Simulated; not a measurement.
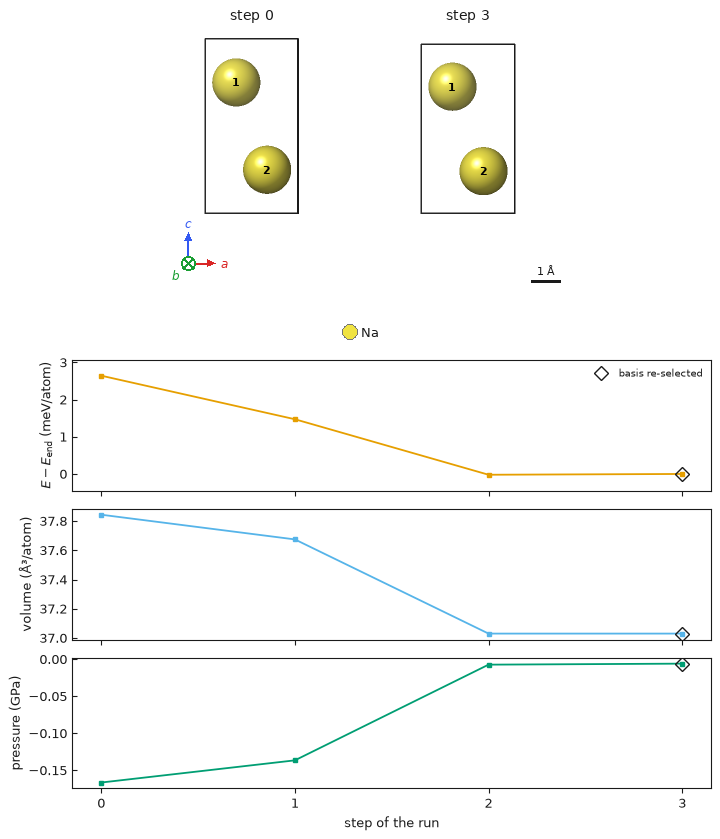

First and last geometry of a relaxation of crystalline Na (built on the hcp type) (coarse preliminary run), with the history of the run. Style: spheres-only. Shown: the cell of the calculation, along the b axis.

Level of theory: DFT PBE, scalar-relativistic, plane waves, PAW.

The input:
```yaml
crystal:
  lattice:
    - [3.7682404875, 0.0, 0.0]
    - [-1.8841202437, 3.2633919897, 0.0]
    - [0.0, 0.0, 6.1547927962]
  atoms:
    - { symbol: Na, position: [0.3333333333, 0.6666666667, 0.75] }
    - { symbol: Na, position: [0.6666666667, 0.3333333333, 0.25] }
basis:
  ecutwfc: 420
  ecutrho_ratio: 4
kpoints:
  mp_grid: { grid: [6, 6, 4] }
hamiltonian:
  xc: pbe
scf:
  occupations: { method: gaussian, width: 0.05 }
output:
  forces: true
  stress: true
  eigenvalues: true
relax:
  f_tol: 0.03
  max_steps: 60
  cell: { stress_tol: 0.3 }
```

> What do the curves and the structures tell?

It converged. No atom moves by more than 0.005 Å relative to the cell. The volume changes by −2.1 %, with a = b 3.768 → 3.790 Å (+0.6 %), c 6.155 → 5.955 Å (−3.3 %). Near-neighbour distances that change, for instance: Na1–Na2 3.769 → 3.695 Å, Na1–Na1 3.768 → 3.790 Å. The space group stays P6_3/mmc (No. 194). The energy falls by 2.6 meV per atom in 2 accepted moves (3 points after the start). All forces vanish by symmetry, so only the cell relaxes. The pressure goes from −0.17 to −0.01 GPa. At 1 point the geometry stayed and the basis and grid were re-selected for the new cell (energy shift of less than 0.05 meV per atom at most each time).

The PBE cell relaxation behind this (2 atoms in its input) took 1.7 s of wall time on 4 threads (processor not recorded). The program was a development build.
